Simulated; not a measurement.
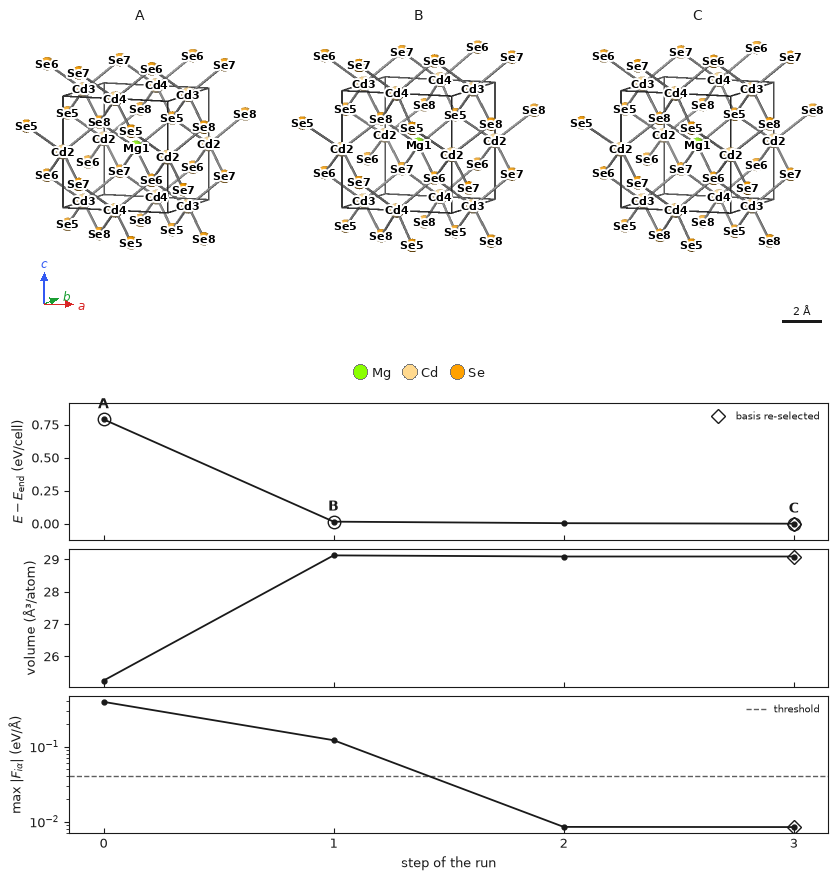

Frames of a relaxation of solid MgCd₃Se₄ (a generated structure, set up in P-43m) (coarse preliminary run), marked on the history of the run. Style: ball-and-stick. Shown: the cell of the calculation, slightly off an axis.

These are results of an electronic-structure code, DFT PBE, scalar-relativistic, plane waves, PAW, not measurements.

Input file:
```yaml
crystal:
  lattice:
    - [5.86765602, 0.0, 0.0]
    - [0.0, 5.86765602, 0.0]
    - [0.0, 0.0, 5.86765602]
  atoms:
    - { symbol: Mg, position: [0.5, 0.5, 0.5] }
    - { symbol: Cd, position: [0.0, 0.0, 0.5] }
    - { symbol: Cd, position: [0.0, 0.5, 0.0] }
    - { symbol: Cd, position: [0.5, 0.0, 0.0] }
    - { symbol: Se, position: [0.75, 0.75, 0.75] }
    - { symbol: Se, position: [0.75, 0.25, 0.25] }
    - { symbol: Se, position: [0.25, 0.75, 0.25] }
    - { symbol: Se, position: [0.25, 0.25, 0.75] }
basis:
  ecutwfc: 420
kpoints:
  mp_grid: { grid: [4, 4, 4] }
hamiltonian:
  xc: pbe
scf:
  occupations: { method: gaussian, width: 0.1 }
  lower_state_search: "off"
output:
  forces: true
  stress: true
  eigenvalues: true
relax:
  adjacent_minimum: "off"
  f_tol: 0.04
  max_steps: 70
  cell: { stress_tol: 0.4 }
```

Run as
```bash
dft run input.yaml --threads 1 --pin off --max-ram 2560MiB --backend cpu --events-out ev --progress --plain --runs-dir out
```

Q: What happens along the run?

A: The energy falls by 0.790 eV per cell of the calculation in 2 accepted moves (3 points after the start). Largest force component: 0.4 eV/Å at the start, 0.0084 eV/Å at the end. Pressure: 8.81 GPa at the start and −0.13 GPa at the end. At 1 point the geometry stayed and the basis and grid were re-selected for the new cell (energy shift of 3.8 meV per cell of the calculation at most each time). The largest moves relative to the cell, 0.055 Å, are those of Se5, Se6, Se7 and Se8. Se6 goes along [−1 1 1]. Mg and Cd stay in place. The drawn cell changes as follows: a = b = c 5.868 → 6.151 Å (+4.8 %); the volume changes by +15.2 %. Some distances before and after: Cd2–Se5 2.541 → 2.682 Å, Mg1–Se5 2.541 → 2.609 Å. Bond angles that change, for instance: Se5–Cd3–Se7 109.5° → 111.7°. The space group stays P-43m (No. 215). Energy changes below include the shifts from bases selected anew. From step 0 to 1: Se atoms move most (0.08 Å), volume +15.3 %, energy −0.775 eV per cell of the calculation. From step 1 to 3: Se atoms move most (0.03 Å), volume −0.1 %, energy −15.3 meV per cell of the calculation.

Run time: the PBE cell relaxation behind this (8 atoms in its input) needed 59 s (wall time) on one thread of Arm Neoverse V2, with a peak memory of 0.52 GiB. The host was shared with other jobs. The program was a development build.
